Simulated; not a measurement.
System: SrCoO$_{3}$.

```
Co O Sr
1.0
     3.89613    0.00000    0.00000
     0.00000    3.89613    0.00000
     0.00000    0.00000    3.89613
Co O Sr
1 3 1
Direct
  0.00000 0.00000 0.00000
  0.50000 0.00000 0.00000
  0.00000 0.50000 0.00000
  0.00000 0.00000 0.50000
  0.50000 0.50000 0.50000
```

Space group Pm-3m; built by placing these elements on a known structure type; Hubbard U of 5.5 eV on Co d only; site moments Co: +2.1 μB in one cell of 5 atoms, with smaller moments on O (up to −0.42 μB) (parallel moments, as they must be, since the calculation's own cell holds one magnetic site); spin-polarised.

All numbers below come from an electronic-structure code, DFT, PAW plane waves, r2SCAN+U.

> What can the converged electron localisation function tell about the bonding?

Co–O (1.95 Å): the ELF peaks at about 0.80 in the valence shell of O, 0.6 Å from its nucleus, and is about 0.20 at the midpoint: no shared electron pair shows on this line.
Sr–O (2.75 Å): the ELF is about 0.05 at the midpoint: no shared electron pair shows on this line.

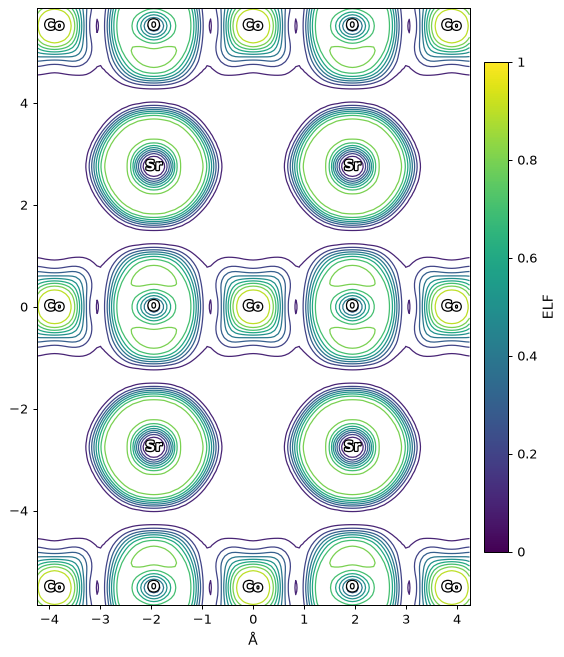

Computed electron localisation function on the (110) plane of the conventional cell. 

In a PAW calculation such maps are meaningful between the atoms, not at the nuclei.

The run behind this (5 atoms in its input) took 2.3 min (wall time) on one thread (processor not recorded). The program was a development build.
